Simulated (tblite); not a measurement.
## Frequency calculation of C$_{5}$H$_{11}$FSi$_{2}$

C$_{5}$H$_{11}$FSi$_{2}$, computed with GFN2-xTB harmonic vibrations, gas phase (tblite 0.8.0).

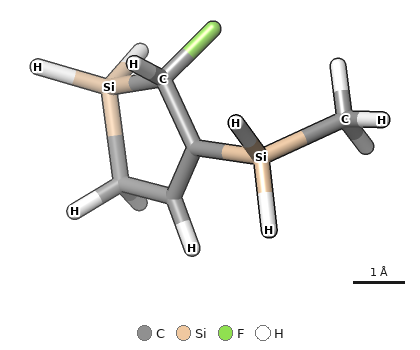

*The structure as given in the input (stick view, seen at a tilt).*

Bond lengths as drawn: C–C 1.33 to 1.51 Å, C–F 1.40 Å, C–H 1.08 to 1.10 Å, C–Si 1.89 to 1.93 Å and H–Si 1.46 to 1.47 Å.

## Input
```
{"job": {"kind": "ir", "xc": "GFN2-xTB", "basis": "xTB"}, "charge": 0, "multiplicity": 1}
C     -2.778600    -1.043267    -0.416656
Si    -1.914179     0.640746    -0.540788
C     -0.048668     0.434014    -0.337768
C      0.838533     0.491729    -1.325019
C      2.301104     0.282188    -1.057649
Si     2.380686    -0.212351     0.781231
C      0.512057     0.176130     1.037526
F     -0.163525    -0.879071     1.653049
H     -2.496637    -1.691828    -1.241822
H     -3.858476    -0.929711    -0.439513
H     -2.515337    -1.550469     0.506729
H     -2.159939     1.249917    -1.855856
H     -2.390539     1.545341     0.515861
H      0.535847     0.698037    -2.342150
H      2.701529    -0.468914    -1.740732
H      2.847509     1.203375    -1.270523
H      2.642157    -1.632321     1.004165
H      3.240158     0.655470     1.588696
H      0.316517     1.040234     1.684759
```

The first line tells a small driver script what to run in tblite; the rest is the geometry in Å.

Run as:
```bash
OMP_NUM_THREADS=1 python <driver script> task.json out
```

## The program's output
```
mode    cm-1     km/mol
  1      30.2      1.22
  2      43.9      0.59
  3     106.1      0.38
  4     124.1      0.12
  5     165.4      1.87
  6     208.2      6.97
  7     248.0      1.98
  8     284.4      7.08
  9     339.4      1.24
 10     452.6     33.70
 11     461.1     68.04
 12     478.6     13.40
 13     514.0      1.32
 14     567.7     25.33
 15     581.9     15.98
 16     641.9    158.09
 17     686.2    167.66
 18     708.9     13.00
 19     720.9     24.30
 20     739.3     80.42
 21     754.6    278.20
 22     763.5     78.82
 23     778.7    209.47
 24     807.4     57.25
 25     831.6     89.85
 26     843.1    102.89
 27     856.5    123.84
 28    1004.8     65.75
 29    1028.2      3.72
 30    1074.4     15.90
 31    1082.6     12.15
 32    1164.2      9.88
 33    1221.9     31.54
 34    1270.7      9.02
 35    1274.6      3.80
 36    1368.6      9.26
 37    1457.1      9.22
 38    1481.7      0.41
 39    1484.3      0.38
 40    1676.6     91.05
 41    2199.2    460.28
 42    2208.1    207.88
 43    2263.6    336.71
 44    2295.2    283.61
 45    2888.9     46.79
 46    2951.5     32.35
 47    2979.0     29.09
 48    3032.1     28.09
 49    3039.4     31.72
 50    3046.9     13.25
 51    3059.8     51.58
```

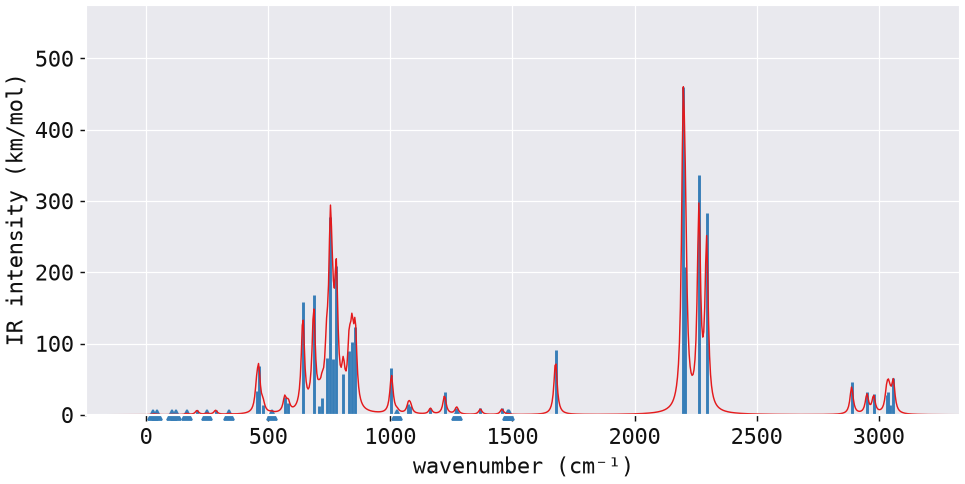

*Harmonic infrared spectrum, unscaled: sticks (degenerate modes added up, dark ones marked on the axis) with a Lorentzian envelope of 16 cm⁻¹ full width, scaled to the tallest stick.*

51 modes from 30 to 3060 cm⁻¹, none imaginary. The strongest line is at 2199 cm⁻¹ (460 km/mol).

## Results in brief

```csv
quantity,value
outcome,converged
total energy,−665.7163 eV
zero-point energy,86.1910 kcal/mol
hardware,"1 CPU thread, shared host"
wall time,1.4 s
peak memory,0.18 GiB
```

Hardware used: one thread of Arm Neoverse N1. The machine was shared with other jobs.
